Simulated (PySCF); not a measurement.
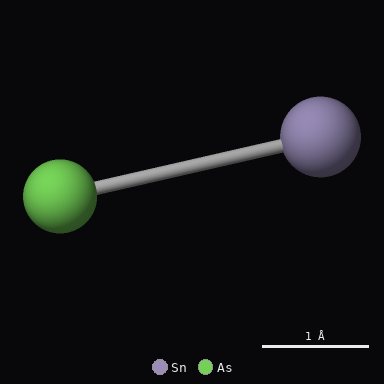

A diatomic species, drawn at its TPSS/3-21G (UKS) bond length. State: neutral, doublet. Singly occupied orbitals: π↑. Program: PySCF 2.14.0; non-relativistic.

Give the equilibrium distance, the harmonic wavenumber and the dissociation energy to ground-configuration atoms with HSE06/3-21G (UKS); TPSS/3-21G (UKS).

The species is SnAs.

```csv
level,r_e (Å),ω_e (cm⁻¹),D_e (eV)
HSE06/3-21G (UKS),2.523,260,2.35
TPSS/3-21G (UKS),2.543,254,2.47
```
